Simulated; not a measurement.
# What CsPbCl3 (model cell, started as cubic perovskite with Pb in the octahedra) distorts into, part 2 of 2

Aim: this structure of CsPbCl3 (model cell, started as cubic perovskite with Pb in the octahedra) is to be tested for unstable modes, and one is followed downhill.

DFT PBEsol, scalar-relativistic, plane waves, PAW; PAW set soft_1.

So far, highest frequency on the path or at a solved wavevector (cm⁻¹): step 2 (response at finite wavevector) 263. Also lowest frequency on the path (cm⁻¹): step 2 -47.9.

### 5. Energy along the mode, all amplitudes (two of the runs are shown above)

An imaginary frequency means negative curvature, so the energy should fall and then rise again as anharmonic terms take over.

This step gave:

```
depth at the lowest point sampled  : 10.12 meV/atom
largest atomic shift at that point : 0.6 Å
```

Energy from the parent against largest atomic shift:

```
largest atomic shift (Å)  energy from the parent (meV/atom)
                   0.000                                  0
                   0.040                             -0.095
                   0.080                             -0.379
                   0.140                              -1.14
                   0.220                              -2.69
                   0.320                              -5.21
                   0.450                              -8.51
                   0.600                              -10.1
```

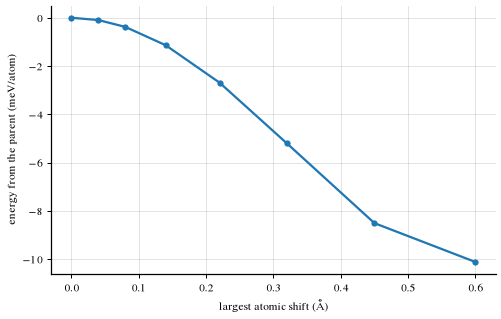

Energy from the parent, plotted against largest atomic shift.

Displacement at unit largest shift by atom:

```
atom   x (Å)   y (Å)   z (Å)   size
 Cs1   0.000   0.000   0.000  0.000
 Cs2   0.000   0.000   0.000  0.000
 Pb3   0.000   0.000   0.000  0.000
 Pb4   0.000   0.000   0.000  0.000
 Cl5  -0.707   0.707   0.000  1.000
 Cl6   0.707  -0.707   0.000  1.000
 Cl7   0.000   0.000  -0.707  0.707
 Cl8   0.000   0.000   0.707  0.707
 Cl9   0.000   0.000   0.707  0.707
Cl10   0.000   0.000  -0.707  0.707
```

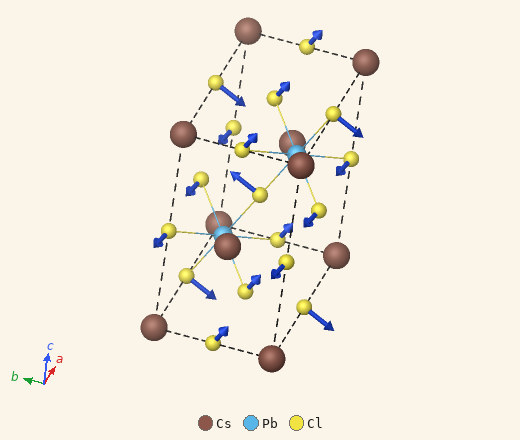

Displacement at unit largest shift as arrows, the longest 1.000 Å. Some periodic images of atoms are drawn too.

The lowest of the steps tried is the last one, at 0.6 Å, 10.1 meV/atom below the parent; the bottom of the well need not coincide with a step.

### 6. Relaxation from the frozen mode

Starting from the lowest point found, all atoms and the cell are let go, so that strain and other modes of the same symmetry can join in.

input.yaml reads:

```yaml
crystal:
  lattice:
    - [5.6185982474, 5.6185982474, 0.0]
    - [5.6185982474, 0.0, 5.6185982474]
    - [5.6185982474, 0.0, -5.6185982474]
  atoms:
    - { symbol: Cs, position: [0.0, 0.0, 0.0] }
    - { symbol: Cs, position: [0.0, 0.5, 0.5] }
    - { symbol: Pb, position: [0.5, 0.25, 0.75] }
    - { symbol: Pb, position: [0.5, 0.75, 0.25] }
    - { symbol: Cl, position: [0.5755106612, -0.0755106612, -0.0755106612] }
    - { symbol: Cl, position: [0.4244893388, 0.5755106612, 0.5755106612] }
    - { symbol: Cl, position: [0.0, 0.4622446694, 0.0377553306] }
    - { symbol: Cl, position: [0.0, 0.0377553306, 0.4622446694] }
    - { symbol: Cl, position: [0.5, 0.0377553306, 0.4622446694] }
    - { symbol: Cl, position: [0.5, 0.4622446694, 0.0377553306] }
kpoints:
  mp_grid: { grid: [6, 6, 6] }
hamiltonian:
  xc: pbesol
  pseudopotentials: { kind: paw, paw: { folder: soft_1 }, xc_functional: pbe }
scf:
  occupations: { method: fixed }
output:
  forces: true
  stress: true
  eigenvalues: true
relax:
  adjacent_minimum: "off"
  f_tol: 0.002
  max_steps: 120
  cell: { stress_tol: 0.03 }
```

The run is started by

```bash
$ dft run input.yaml --threads 4 --pin off --max-ram 16384MiB --backend cpu --events-out ev --progress --plain --runs-dir out
```

Numbers of over 12 decimals in the logs are rounded to 6 here.

The program printed:

```text
[...]
Crystal: 10 atoms, lattice volume = 354.743 Å³
Basis set: ecut = 420 eV, 6879 PW (Γ), exchange–correlation on 108×108×108 points (8 copies of the dense FFT grid, shifted against one another)
Bands: 54, of which v1, the nominal top of the filled ones, is band 44 counted from 1 (43 counted from 0)
Symmetry: 8 space group operations
[...]
k-points: 46 of 216
[...]
SCF iter   1: F=—  HF=-41068.519969 eV  |F-HF|=—  |Δ(HF+E_count)|=         —  Δρ=2.47e-2  dr2=5.11e0  ethr=3.10e-3  ⟨swp⟩=6.2  Hψ=9541  notcnv=0  defer=315
[...]
SCF iter   8: F=-41066.065800 eV  HF=-41066.065800 eV  |F-HF|=1.61e-8  |Δ(HF+E_count)|=   8.63e-8  Δρ=1.96e-6  dr2=1.84e-8  ethr=1.14e-10  ⟨swp⟩=19.3  Hψ=17850  notcnv=0
SCF 1 converged in 8 iterations: F = -41066.065800 eV  dr2 = 1.84e-8
[...]
relax step   1: F+E_penalty+E_count = -41066.06579975 eV  Δ(F+E_penalty+E_count) = +0.000e0 eV  max|allowed force component| = 8.669e-2 eV/Å  Δτ_max = 0.0000 Å  P = -0.466 GPa  Ω = 354.743 Å³  (8 SCF iters, dr2 threshold 1.00e-7 eV, accepted)
Crystal: 10 atoms, lattice volume = 349.908 Å³
Basis set: ecut = 420 eV, 6855 PW (Γ), exchange–correlation on 108×108×108 points (8 copies of the dense FFT grid, shifted against one another)
[...]
iter 1 solved again at ethr=4.21e-6 eV; its pass at ethr=3.10e-3 eV (dr2=3.71e-3 eV) is discarded
[...]
SCF iter   5: F=-41066.087566 eV  HF=-41066.087566 eV  |F-HF|=3.06e-7  |Δ(HF+E_count)|=   5.32e-7  Δρ=7.92e-6  dr2=2.51e-7  ethr=1.14e-9  ⟨swp⟩=16.5  Hψ=16759  notcnv=0
SCF 2 converged in 5 iterations: F = -41066.087566 eV  dr2 = 2.51e-7
relax step   2: F+E_penalty+E_count = -41066.08756607 eV  Δ(F+E_penalty+E_count) = -2.177e-2 eV  max|allowed force component| = 6.125e-2 eV/Å  Δτ_max = 0.0201 Å  P = -0.162 GPa  Ω = 349.908 Å³  energy of the carried Pulay correction = +2.290e-4 eV  (5 SCF iters, dr2 threshold 1.00e-6 eV, accepted)
Crystal: 10 atoms, lattice volume = 346.282 Å³
Basis set: ecut = 420 eV, 6755 PW (Γ), exchange–correlation on 108×108×108 points (8 copies of the dense FFT grid, shifted against one another)
[...]
SCF iter   6: F=-41066.101820 eV  HF=-41066.101820 eV  |F-HF|=1.26e-8  |Δ(HF+E_count)|=   1.58e-6  Δρ=5.31e-6  dr2=1.33e-7  ethr=2.80e-10  ⟨swp⟩=17.2  Hψ=16516  notcnv=0
SCF 3 converged in 6 iterations: F = -41066.101820 eV  dr2 = 1.33e-7
[...]
relax step   3: F+E_penalty+E_count = -41066.10181952 eV  Δ(F+E_penalty+E_count) = -1.425e-2 eV  max|allowed force component| = 2.325e-2 eV/Å  Δτ_max = 0.0601 Å  P = +0.044 GPa  Ω = 346.282 Å³  energy of the carried Pulay correction = +4.042e-4 eV  (6 SCF iters, dr2 threshold 2.47e-7 eV, accepted)
[...]
relax step   4: F+E_penalty+E_count = -41066.10503752 eV  Δ(F+E_penalty+E_count) = -3.218e-3 eV  max|allowed force component| = 6.879e-3 eV/Å  Δτ_max = 0.0493 Å  P = +0.002 GPa  Ω = 345.706 Å³  energy of the carried Pulay correction = +4.323e-4 eV  (6 SCF iters, dr2 threshold 3.38e-8 eV, accepted)
[...]
relax step   5: F+E_penalty+E_count = -41066.10517536 eV  Δ(F+E_penalty+E_count) = -1.378e-4 eV  max|allowed force component| = 7.759e-4 eV/Å  Δτ_max = 0.0066 Å  P = +0.002 GPa  Ω = 345.826 Å³  energy of the carried Pulay correction = +4.264e-4 eV  (6 SCF iters, dr2 threshold 2.96e-9 eV, accepted)
[...]
SCF iter   4: F=-41066.104762 eV  HF=-41066.104762 eV  |F-HF|=4.37e-11  |Δ(HF+E_count)|=   2.27e-8  Δρ=8.64e-8  dr2=1.33e-11  ethr=1.00e-12  ⟨swp⟩=18.6  Hψ=20383  notcnv=0
SCF 6 converged in 4 iterations: F = -41066.104762 eV  dr2 = 1.33e-11
relax step   6: F+E_penalty+E_count = -41066.10476223 eV  Δ(F+E_penalty+E_count) = +4.131e-4 eV  max|allowed force component| = 7.722e-4 eV/Å  Δτ_max = 0.0000 Å  P = +0.001 GPa  Ω = 345.826 Å³  stress off target by 2.19e-3 GPa  SCF on the basis re-selected at this cell (its energy is not comparable with the rows above)  (4 SCF iters)
basis re-selected at this cell: Δ(F+E_penalty+E_count) = +4.131e-4 eV, ΔP = -0.000 GPa vs the last step (what re-selecting the basis moved, of the pressure what is left beyond the Pulay correction that the steps carried, after the strain that the cell walked since its last selection, with what the two solves' SCF thresholds leave and, on support functions, any second-order correction that the steps lacked; it is no m [...]
SCF converged after 4 iterations
Free energy (F): -41066.104762 eV
[...]
Internal energy: -41066.104762 eV  (E = F + TS)
E sigma→0 (E₀):  -41066.104762 eV
Fermi energy:    3.742312 eV
[...]
--- Forces (eV/Å), atoms counted from 1 ---
  atom   1  Cs    -0.00024978     0.00024978     0.00000000
  atom   2  Cs     0.00024978    -0.00024978     0.00000000
  atom   3  Pb    -0.00000000     0.00000000    -0.00000000
  atom   4  Pb     0.00000000     0.00000000     0.00000000
  atom   5  Cl     0.00077215    -0.00077215     0.00000000
  atom   6  Cl    -0.00077215     0.00077215     0.00000000
  atom   7  Cl     0.00000000     0.00000000    -0.00001499
  atom   8  Cl     0.00000000     0.00000000     0.00001499
  atom   9  Cl    -0.00000000    -0.00000000     0.00001499
  atom  10  Cl     0.00000000     0.00000000    -0.00001499
  max |Σ_I F_I| component: 1.08e-19 eV/Å
--- Stress (GPa, compression-positive) ---
        0.001979       0.000212      -0.000000
        0.000212       0.001979       0.000000
       -0.000000       0.000000      -0.000486
  P = ⅓ Tr σ = 0.0012 GPa (0.012 kbar)
--- Band table (eV; the first three rows and the last of 46) ---
  k-point 0: bands = [... 40 lower, 1.7822, 1.8239, 1.8946, 3.7423, 5.9572, 5.9887, 6.0547, 7.6798, ... 6 higher]
  k-point 1: bands = [... 40 lower, 1.7767, 1.8091, 1.9199, 3.3823, 6.1857, 6.2617, 6.3722, 7.8747, ... 6 higher]
  k-point 2: bands = [... 40 lower, 1.7382, 1.7812, 1.9475, 2.6827, 6.7823, 6.8640, 7.1129, 8.2420, ... 6 higher]
  k-point 45: bands = [... 40 lower, 1.6233, 1.7708, 2.4252, 2.7263, 6.5069, 6.6858, 7.2077, 8.4110, ... 6 higher]
--- Relaxed structure (5 steps of the walk, 5 accepted, 1 SCFs on fresh bases) ---
  F+E_penalty+E_count = -41066.10476223 eV   max|allowed force component| = 7.722e-4 eV/Å   (the final SCF, on the basis selected at the relaxed cell)
  cell:  # Å, volume = 345.8263 Å³
    - [5.527396, 5.527396, 0.0]
    - [5.590533, -0.063137, 5.533208]
    - [5.590533, -0.063137, -5.533208]
  atoms:
    - { symbol: Cs, position: [-0.011669, 0.011669, 0.011669] }
    - { symbol: Cs, position: [0.011669, 0.488331, 0.488331] }
    - { symbol: Pb, position: [0.5, 0.250000, 0.750000] }
    - { symbol: Pb, position: [0.5, 0.750000, 0.250000] }
    - { symbol: Cl, position: [0.581306, -0.081306, -0.081306] }
    - { symbol: Cl, position: [0.418694, 0.581306, 0.581306] }
    - { symbol: Cl, position: [0.0, 0.454513, 0.045487] }
    - { symbol: Cl, position: [0.0, 0.045487, 0.454513] }
    - { symbol: Cl, position: [0.5, 0.045487, 0.454513] }
    - { symbol: Cl, position: [0.5, 0.454513, 0.045487] }
```

Run time: 1.7 min. Hardware: 4 threads of Intel Xeon Platinum 8375C at 2.90GHz (Ice Lake), shared host; peak memory 1.2 GiB.

Relaxation path:

```
step  energy less that of the first step (eV)  largest force component (eV/Å)  pressure (GPa)  volume (Å³)
   1                                   0.0000                          0.0867           -0.47       354.74
   2                                  -0.0218                          0.0613           -0.16       349.91
   3                                  -0.0360                          0.0232            0.04       346.28
   4                                  -0.0392                          0.0069            0.00       345.71
   5                                  -0.0394                          0.0008            0.00       345.83
  6*                                  -0.0390                          0.0008            0.00       345.83
```

Relaxation steps marked * repeat the geometry before them on a plane-wave basis chosen anew for their cell, so energy and pressure can jump there.

Forces are held to the 8 operations that the run works with; a distortion that breaks them can't arise in this run.

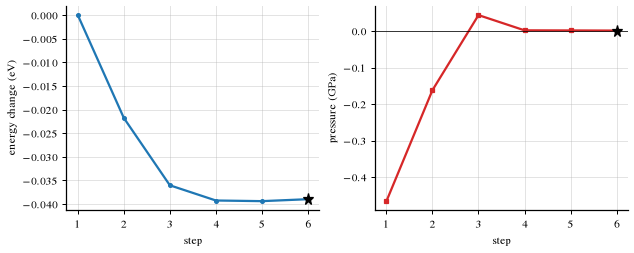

Energy and pressure along the relaxation. Stars mark steps on a basis chosen anew.

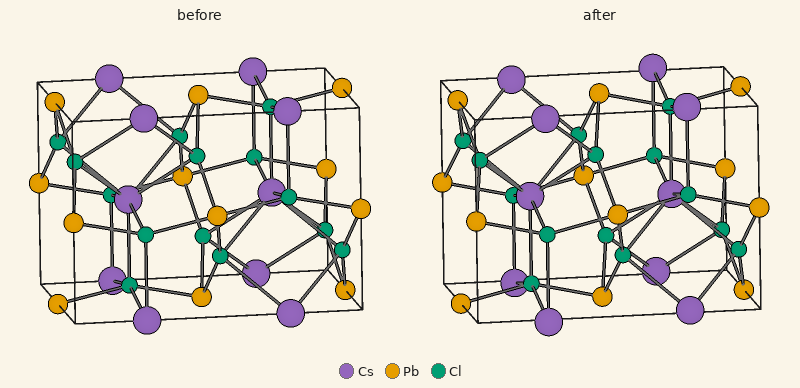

Before and after, at one scale.

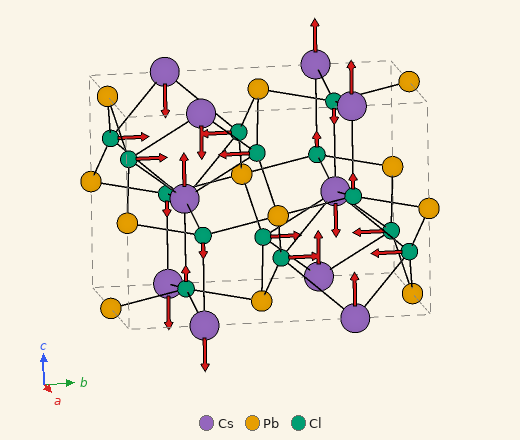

Displacements in the relaxation, exaggerated, measured against the changing cell; the longest in the cell stands for 0.09 Å. Some periodic images of atoms are drawn too.

```
conventional cell, symmetrised  before   after  change
                         a (Å)   7.946   7.817  -1.6 %
                         b (Å)  11.237  11.066  -1.5 %
                         c (Å)   7.946   7.995  +0.6 %
              volume (Å³/atom)   35.47   34.58  -2.5 %
```

The atoms that moved most (Å, as changes of fractional coordinates times the final cell):

```
atom      dx      dy      dz  length
 Cs2  -0.066   0.066   0.000   0.093
 Cs1   0.066  -0.066   0.000   0.093
 Cl8   0.000   0.000   0.086   0.086
Cl10   0.000   0.000  -0.086   0.086
 Cl9   0.000   0.000   0.086   0.086
 Cl7   0.000   0.000  -0.086   0.086
 Cl6   0.033  -0.033   0.000   0.046
 Cl5  -0.033   0.033   0.000   0.046
```

The relaxed structure:

```cif
data_structure
_symmetry_space_group_name_H-M 'P 1'
_symmetry_Int_Tables_number 1
_cell_length_a 7.8169
_cell_length_b 7.8660
_cell_length_c 7.8660
_cell_angle_alpha 89.406
_cell_angle_beta 60.206
_cell_angle_gamma 60.206
_cell_volume 345.83
loop_
_atom_site_label
_atom_site_type_symbol
_atom_site_fract_x
_atom_site_fract_y
_atom_site_fract_z
_atom_site_occupancy
Cs1 Cs 0.98833 0.01167 0.01167 1
Cs2 Cs 0.01167 0.48833 0.48833 1
Pb3 Pb 0.50000 0.25000 0.75000 1
Pb4 Pb 0.50000 0.75000 0.25000 1
Cl5 Cl 0.58131 0.91869 0.91869 1
Cl6 Cl 0.41869 0.58131 0.58131 1
Cl7 Cl 0.00000 0.45451 0.04549 1
Cl8 Cl 0.00000 0.04549 0.45451 1
Cl9 Cl 0.50000 0.04549 0.45451 1
Cl10 Cl 0.50000 0.45451 0.04549 1
```

Numbers from this step:

| Quantity | Value |
| --- | --- |
| pressure | 0.001158 GPa |
| gap on the k-mesh | 2.215 eV |
| volume per atom | 34.58 Å³ |

The distorted start has space group Imma; the relaxation ends in Imma.

### 7. The new phase in its own primitive cell

The relaxed structure is symmetrised, reduced to its primitive cell and relaxed tightly, as its phonons need.

input.yaml, the sections that differ from step 6:

```yaml
crystal:
  lattice:
    - [-3.9084588668, 5.5332084779, 3.9977482466]
    - [3.9084588668, -5.5332084779, 3.9977482466]
    - [3.9084588668, 5.5332084779, -3.9977482466]
  atoms:
    - { symbol: Cs, position: [0.7616689035, 0.0116689035, 0.75] }
    - { symbol: Cs, position: [0.2383310965, 0.9883310965, 0.25] }
    - { symbol: Pb, position: [0.0, 0.5, 0.5] }
    - { symbol: Pb, position: [0.5, 0.5, 0.0] }
    - { symbol: Cl, position: [0.6686944443, 0.4186944443, 0.25] }
    - { symbol: Cl, position: [0.3313055557, 0.5813055557, 0.75] }
    - { symbol: Cl, position: [0.2045125036, 0.5, 0.2045125036] }
    - { symbol: Cl, position: [0.7954874964, 0.5, 0.7954874964] }
    - { symbol: Cl, position: [0.7954874964, 0.0, 0.2954874964] }
    - { symbol: Cl, position: [0.2045125036, 0.0, 0.7045125036] }
relax:
  adjacent_minimum: "off"
  f_tol: 0.001
  max_steps: 60
  cell: { stress_tol: 0.01 }
# kpoints, hamiltonian, scf, output: as in step 6
```

The program printed:

```text
[...]
Crystal: 10 atoms, lattice volume = 345.826 Å³
Basis set: ecut = 420 eV, 6759 PW (Γ), exchange–correlation on 108×108×108 points (8 copies of the dense FFT grid, shifted against one another)
Bands: 54, of which v1, the nominal top of the filled ones, is band 44 counted from 1 (43 counted from 0)
Symmetry: 8 space group operations
[...]
k-points: 46 of 216
[...]
- { symbol: Pb, position: [0, 0.5, 0.5] }
    - { symbol: Pb, position: [0.500000, 0.500000, 0] }
    - { symbol: Cl, position: [0.668778, 0.418778, 0.250000] }
    - { symbol: Cl, position: [0.331222, 0.581222, 0.75] }
    - { symbol: Cl, position: [0.204499, 0.5, 0.204499] }
    - { symbol: Cl, position: [0.795501, 0.5, 0.795501] }
    - { symbol: Cl, position: [0.795501, 5.551115123125783e-17, 0.295501] }
    - { symbol: Cl, position: [0.204499, 2.7755575615628914e-17, 0.704499] }
[key lines of the parts left out:]
SCF converged after 5 iterations
Free energy (F): -41066.104763 eV
Fermi energy:    3.742115 eV
P = ⅓ Tr σ = 0.0006 GPa (0.006 kbar)
```

Wall time 48 s (4 threads); peak memory 1.2 GiB.

Little changed from the start: no atom moved by 0.005 Å and no cell edge by 0.1 %.

This step gave:

```
pressure           : 5.61e-4 GPa
direct gap on mesh : 2.215 eV
```

The largest force component left is 0.34 meV/Å and the pressure is 0.001 GPa, within the tolerances set. The cell now holds 34.58 Å³/atom.

### 8. What came out

| Quantity | Value |
| --- | --- |
| unstable mode of the parent | q = (-0.5, -0.5, -0.5), 48i cm⁻¹ |
| depth at the lowest point sampled | 10.1 meV/atom |
| largest atomic shift at that point | 0.6 Å |
| space group reached (within 0.01 Å) | Imma |
| energy gained over the parent (first relaxation, on the mesh of the frozen mode) | 14.0 meV/atom |
| volume per atom, phase reached | 34.6 Å³ |
| gap on the k-mesh, phase reached | 2.21 eV |

In words: Along this mode the structure falls into Imma, 14.0 meV/atom below the parent. At the parent's cell the well is 10.12 meV/atom deep on the steps tried, with its lowest point at a shift of 0.6 Å. That is the last step tried, so the steps alone don't bracket the bottom of the well. Relaxing atoms and cell changes the gain by +3.90 meV/atom against the lowest step (energies at zero smearing). The modes of the phase reached were not computed on this path. Of the 4 patterns followed to their end from this parent, this one ends 0.503 meV/atom above the lowest, I4/mcm. Another end point lies within 1 meV/atom; how such a difference moves with mesh and cutoff was not tested. Each path keeps the symmetry of its pattern, so a lower phase may lie along a pattern not tried. Spin-orbit coupling is left out, which can matter for the heavy elements here. The PAW files were made for PBE and serve the other functionals too. The starting cell was built on a prototype and not taken from a measurement, so the phase need not exist.

[Logs are printed without paths, hosts, clocks, repeated set-up lines and the standing remarks that a program may print on its own settings, such as how far it seeks lower states.]

[Hosts, paths, dates, database ids (printed as entryN), source tags and the programs' standing remarks are cut or masked in the printed files.]
